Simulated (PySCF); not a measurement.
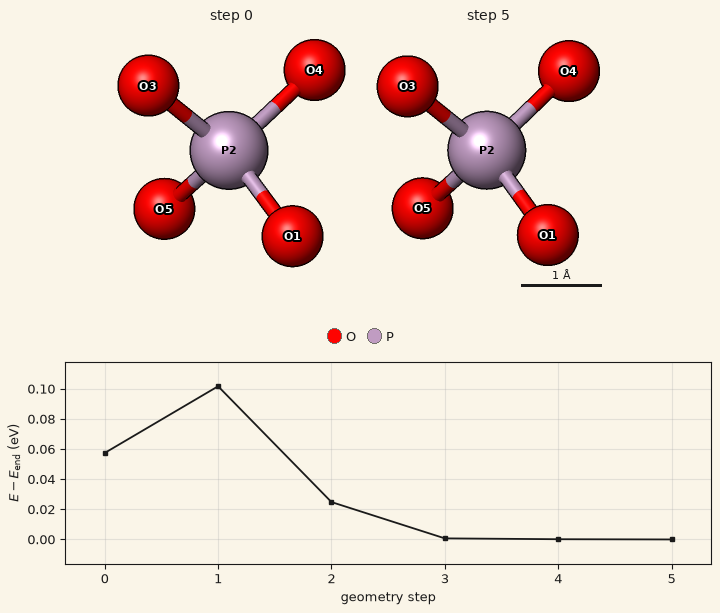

First and last geometry of a relaxation of PO$_{4}$ (charge −3), with the history of the run. The picture is a ball-and-stick view, seen at a tilt.

The start comes from GFN2-xTB. Its atoms were then displaced at random by about 0.01 Å.

Theory: PBE0-D3(BJ)/def2-TZVP geometry optimisation, gas phase (PySCF 2.14.0, density-fitted response routines). 

What do the curves and the structures tell?

Answer. It converged. The largest move after the best rigid fit is that of O4, 0.037 Å. By element the largest moves are O 0.037 Å, P 0.011 Å. Among the contacts that change: P2–O4 1.621 → 1.577 Å, O1–P2 1.600 → 1.577 Å, P2–O3 1.595 → 1.577 Å. The energy falls by 0.057 eV in 5 geometry steps. The run took 74 s on 1 thread of Arm Neoverse V1, with other jobs on the host.

Limits of the set-up: the basis has no diffuse functions, which an anion needs.
